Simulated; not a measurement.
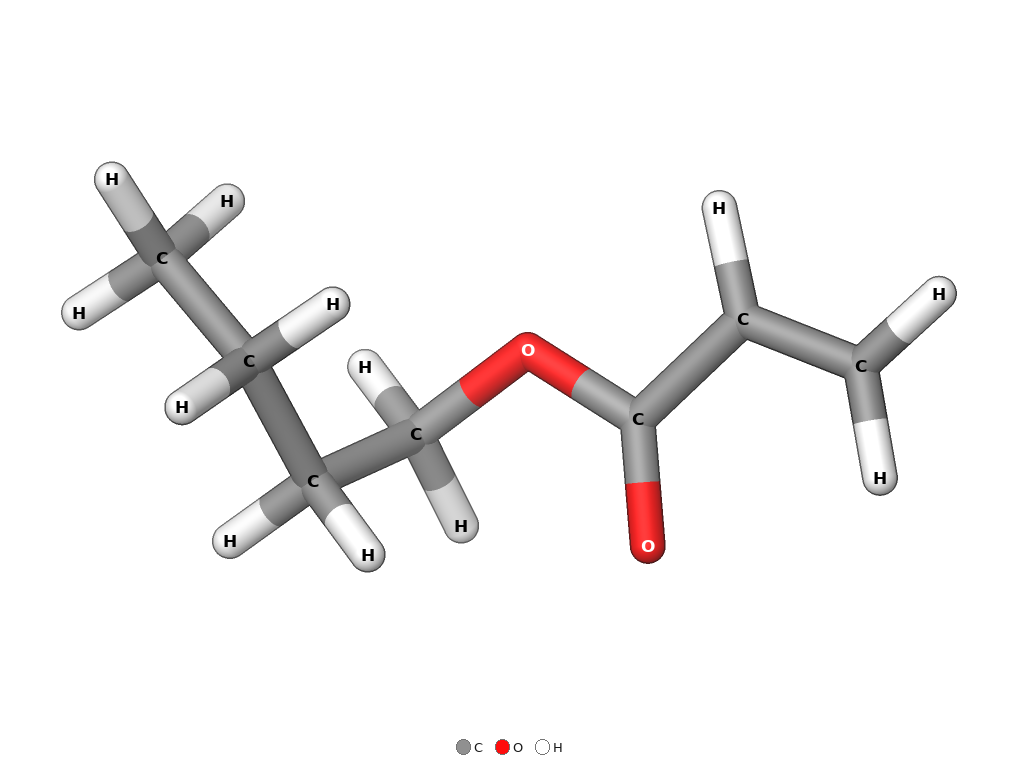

State: charge +1, doublet. Geometry: the geometry of the neutral molecule. Method: UKS ωB97M-V/def2-TZVPP.

**Give the ⟨S²⟩ of the determinant at this level.**

0.757.

Timing: the wB97M-V/def2-TZVPP run behind this (21 atoms in its input) took 26 s of wall time on one NVIDIA H100 GPU, with 5 threads of AMD EPYC 7R13. The host and GPU were shared, and the program was a development build.
